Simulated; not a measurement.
CH$_{3}$F$_{3}$Si and related structures: several calculations on one system

**1. Relaxation**

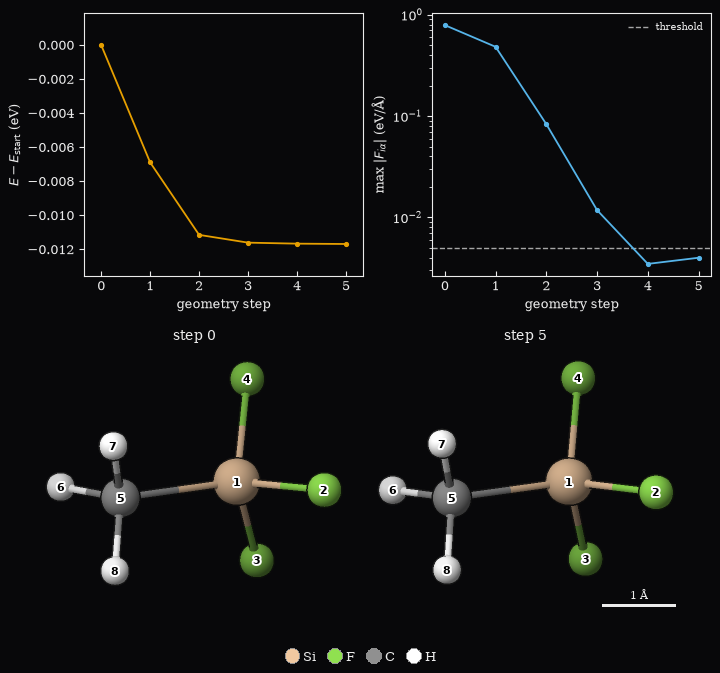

First and last geometry of a relaxation of CH$_{3}$F$_{3}$Si, with the history of the run. A ball-and-stick model, seen at a tilt.

It is one of the separated products of a reaction.

These are results of RKS PBE0-D4/def2-TZVP, not measurements. (force threshold 0.005 eV/Å; at most 200 steps)

> Read the history and describe the run.

It converged. After 5 geometry steps the energy has fallen by 0.012 eV. Largest force component: 0.79 eV/Å at the start, 0.004 eV/Å at the end. The largest move after the best rigid fit is that of H7, 0.056 Å. By element the largest moves are H 0.056 Å, F 0.044 Å, Si 0.024 Å, C 0.006 Å. Near-neighbour distances that change, for instance: Si1–F2 1.598 → 1.579 Å, Si1–C5 1.822 → 1.828 Å. The run took 18 s on 8 threads of Intel Xeon @ 2.50GHz, with other jobs on the host.

**2. Relaxation**

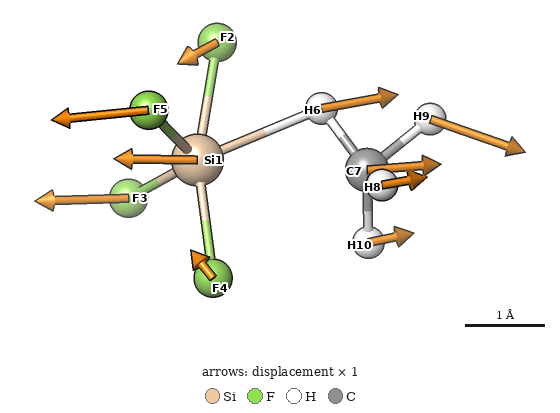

A relaxation of CH4F4Si (started from a transition state, displaced along its imaginary mode). The starting structure is drawn; orange arrows show the displacements, at their true length. The two geometries are superimposed by the best rigid fit.

A ball-and-stick model, seen at a tilt.

Computed with RKS PBE0-D4/def2-TZVP.

The input:
```yaml
crystal:
  periodic: [false, false, false]
  atoms:
    - {symbol: Si, position_ang: [-0.406116, 0.441717, -0.821834]}
    - {symbol: F, position_ang: [1.170953, 0.924037, -0.988408]}
    - {symbol: F, position_ang: [-0.376859, -0.349570, -2.186567]}
    - {symbol: F, position_ang: [-1.805640, -0.232810, -0.291580]}
    - {symbol: F, position_ang: [-0.914447, 1.931411, -0.696401]}
    - {symbol: H, position_ang: [0.894893, 0.028039, 0.287813]}
    - {symbol: C, position_ang: [0.369522, -0.531100, 0.942115]}
    - {symbol: H, position_ang: [-0.310698, -0.052331, 1.650713]}
    - {symbol: H, position_ang: [1.343445, -0.623296, 1.426958]}
    - {symbol: H, position_ang: [0.034847, -1.536097, 0.677093]}
basis:
  gaussian: {orbitals: def2-TZVP}
hamiltonian: {xc: pbe0, dispersion: d4}
relax: {f_tol: 0.005, max_steps: 200}
```

Command:
```bash
dft run in.yaml --threads 8 --pin off --events-out ev --progress --plain --max-ram 19148MiB
```

> What did the optimiser do to the structure, and how much energy did it gain?

The energy falls by 2.657 eV in 16 geometry steps. The largest force component goes from 3.9 to 0.0034 eV/Å. The largest move after the best rigid fit is that of H9, 1.29 Å. Largest moves by element: H 1.29 Å, F 1.26 Å, Si 1.08 Å, C 0.97 Å. Near-neighbour distances that change, for instance: Si1–C7 2.159 → 4.199 Å, Si1–H6 1.759 → 3.796 Å, Si1–F2 1.658 → 1.562 Å, H6–C7 1.008 → 1.090 Å. Bonds break, among them: Si1–H6 (1.76 → 3.80 Å). Bond angles that change, for instance: F2–Si1–F4 164.4° → 109.7°, H6–C7–H9 82.5° → 109.5°, F2–Si1–F3 92.4° → 109.4°.

**3. Reaction**

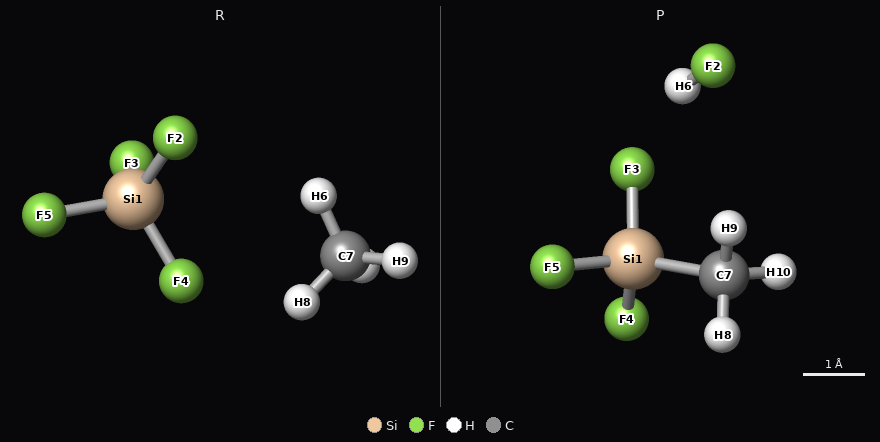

Reactant (R) and product (P) of one elementary step of CH$_{4}$F$_{4}$Si. Style: ball-and-stick. Shown at a tilt.

Stationary points at PBE0-D4/def2-TZVP, single-point energies with B2PLYP, PBE0-D4, RPA@PBE (def2-TZVPP where no basis is named). The energies are electronic, without zero-point or thermal terms, and both ends are the minima reached downhill from the saddle, with any fragments still in contact.

R:
```xyz
10

Si   -0.8635    0.9058   -1.6849
F     0.6527    1.0440   -1.3360
F    -1.0139    0.2179   -3.0790
F    -1.5774    0.0404   -0.5988
F    -1.5161    2.3241   -1.7307
H     1.4988   -0.3188    1.0225
C     0.8642   -0.9061    1.6856
H     0.0722   -0.2743    2.0868
H     1.4632   -1.3021    2.5052
H     0.4196   -1.7309    1.1293
```

P:
```xyz
10

Si   -0.9561    0.2610   -0.3299
F     2.5703    0.2661   -1.0051
F    -0.0685    0.1620   -1.6544
F    -2.3027   -0.4892   -0.6557
F    -1.2960    1.7886   -0.1488
H     1.7829    0.2307   -1.4923
C    -0.0727   -0.4437    1.0998
H    -0.6535   -0.3094    2.0143
H     0.8961    0.0456    1.2200
H     0.1002   -1.5116    0.9519
```

**Predict the saddle point between them and the barrier.**

Counted by bonded pieces, R holds CH₄ + SiF₄ and P holds CH₃F₃Si + HF. From R over the saddle to P, bonds form: Si1–C7 (4.20 → 2.05 → 1.82 Å), F2–H6 (2.85 → 1.20 → 0.93 Å). Bonds break: Si1–F2 (1.56 → 1.84 → 3.59 Å), H6–C7 (1.09 → 1.33 → 3.26 Å). The saddle has one imaginary mode, 925i cm⁻¹. With B2PLYP the barrier is 302.4 kJ/mol from R and 180.0 kJ/mol from P, and P lies 122.4 kJ/mol above R.

```
  level  barrier from R (kJ/mol)  barrier from P (kJ/mol)  P less R (kJ/mol)
 B2PLYP                    302.4                    180.0              122.4
PBE0-D4                    270.4                    163.1              107.3
RPA@PBE                    301.3                    179.5              121.8
```

Saddle geometry:

```xyz
10

Si   -0.4940    0.3700   -0.7425
F     1.2775    0.8677   -0.8662
F    -0.3597   -0.3318   -2.1499
F    -1.9077   -0.2498   -0.3037
F    -0.8842    1.8984   -0.6893
H     1.0729    0.1847    0.1041
C     0.3023   -0.5274    0.9140
H    -0.3341   -0.0790    1.6749
H     1.3134   -0.5765    1.3516
H     0.0134   -1.5563    0.7069
```

The saddle point in the same view, with dashed sticks for the bonds that form or break:

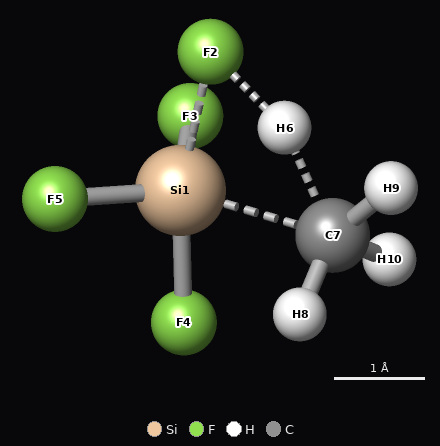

Limits of the set-up: the start holds two separate molecules, 2.9 Å apart at their closest, whose relative position is a soft coordinate.

**4. Reaction**

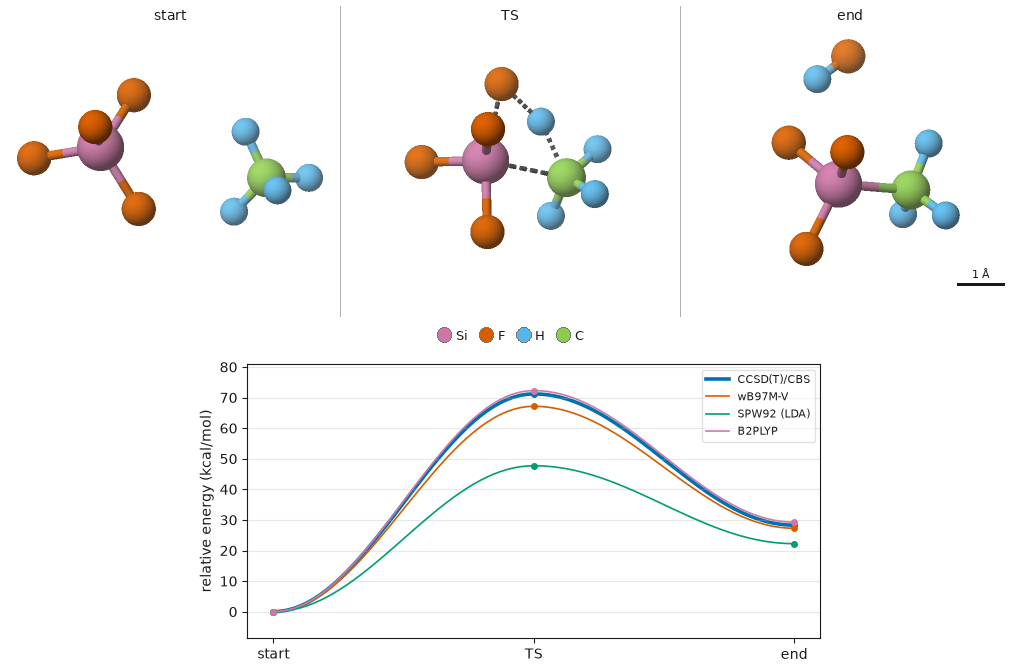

A reaction step of CH4F4Si, with its energy diagram. A ball-and-stick model, seen at a tilt. Dashed sticks mark bonds that form or break.

Stationary points at PBE0-D4/def2-TZVP, single-point energies with CCSD(T)/CBS, wB97M-V, SPW92 (LDA), B2PLYP (def2-TZVPP where no basis is named). The energies are electronic, without zero-point or thermal terms, and both ends are the minima reached downhill from the saddle, with any fragments still in contact. CCSD(T)/CBS stands for a frozen-core estimate: MP2 correlation extrapolated from def2-TZVPP and def2-QZVPP, CCSD(T) minus MP2 from the smaller set.

Describe the step and its energetics.

Counted by bonded pieces, the start holds CH₄ + SiF₄ and the end holds CH₃F₃Si + HF. From the start over the saddle to the end, bonds form: C–Si (4.20 → 2.05 → 1.82 Å), F–H (2.85 → 1.20 → 0.93 Å). Bonds break: F–Si (1.56 → 1.84 → 3.59 Å), C–H (1.09 → 1.33 → 3.26 Å). The saddle has one imaginary mode, 925i cm⁻¹. With CCSD(T)/CBS the barrier is 71.2 kcal/mol from the start and 42.9 kcal/mol from the end, and the end lies 28.3 kcal/mol above the start.

```
      level  barrier from the start (kcal/mol)  barrier from the end (kcal/mol)  the end less the start (kcal/mol)
CCSD(T)/CBS                               71.2                             42.9                               28.3
    wB97M-V                               67.2                             39.9                               27.3
SPW92 (LDA)                               47.7                             25.5                               22.2
     B2PLYP                               72.3                             43.0                               29.3
```

Against CCSD(T)/CBS, B2PLYP comes closest on the barrier from the start (+1.1 kcal/mol) and SPW92 (LDA) misses most (−23.5 kcal/mol).

Limits of the set-up: the start holds two separate molecules, 2.9 Å apart at their closest, whose relative position is a soft coordinate.
